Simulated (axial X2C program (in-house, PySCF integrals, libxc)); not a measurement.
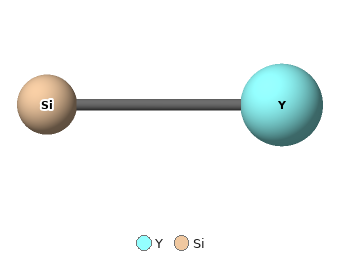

**Figure 1.** The molecule at the reference distance of 2.637 Å.

**Relativistic diatomic calculation, with input and output: YSi⁺**

System: YSi⁺, single determinant with M_S = 1 and |Λ| = 0.
Method: PBE0, spin-free X2C-1e, Y dyall-cv3z, Si dyall-v3z (cores contracted) (axial X2C program (in-house, PySCF integrals, libxc)).

Input:
```
{"zs": [39, 14], "q": 1, "bas": ["dyall-cv3z", "dyall-v3z"], "levels": ["PBE0", "HF", "BHandHLYP"], "cc": true, "r0": 2.79, "thr": -2.0, "nmax": 90, "npts": 10, "nst": 2, "ntry": 6}
```

The line is the task of a batch: nuclear charges, charge, bases, the levels to run, a first guess of the distance and further settings. This report covers PBE0 without spin-orbit coupling. The log is that of the reference distance 2.637 Å, started from orbitals converged before.

The run was one of a batch that the task file lists, launched with:
```bash
python <driver script> task.json out
```

The program's output:
```
spin-free X2C-1e  PBE0
basis functions 207  fitting functions 1035  grid points 5083
iter        total energy     max residual
   1      -3674.378338276     2.90e-06
   2      -3674.378338277     2.75e-06
converged
one-electron -5286.13674148  Coulomb 1632.97405215  exact exchange -32.15926665  xc functional -98.62435999  nuclear repulsion 109.56797769
```

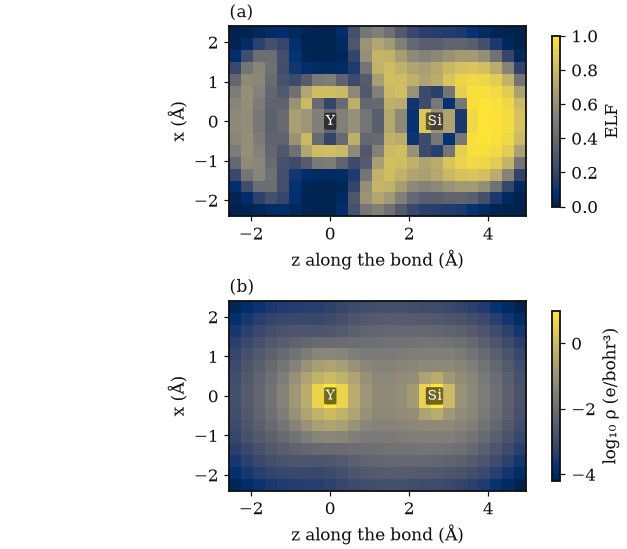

**Figure 2.** (a) electron localisation function; (b) electron density on a logarithmic scale, in a plane that holds the axis, at 2.64 Å, on points 0.3 Å apart (one half computed, the other mirrored); the structure near the nuclei is finer than these points.

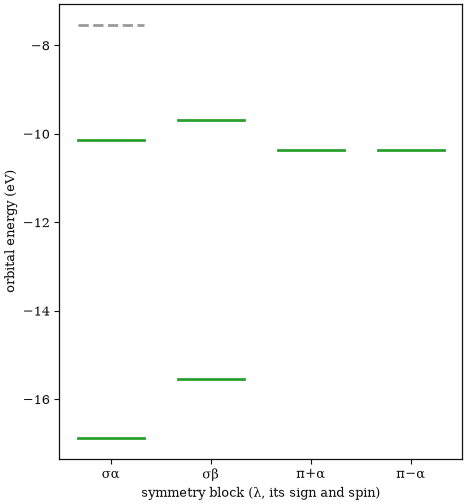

**Figure 3.** Orbital energies near the frontier at 2.64 Å, filled (solid) and empty (dashed); a label such as π−α means λ = −1 and α spin. The highest filled orbital (σβ; 52 % Si p, 23 % Y s) lies at −9.68 eV, the lowest empty one (σα; 43 % Y d, 43 % Y s) at −7.53 eV.

What the run reported:

- outcome: not converged in a step after the SCF shown
- largest ⟨S²⟩ along the curve: 2.02
- hardware: 1 thread of Intel Xeon (Sapphire Rapids), 288 GiB of memory available, shared host

What went wrong:

The SCF whose log is shown converged, but a later step did not. The run therefore gave no full result.

The calculation behind this (2 atoms in its input) lasted 0.17 s of wall time on one thread of Intel Xeon Platinum 8488C (Sapphire Rapids). The machine was shared, so the time is rough.
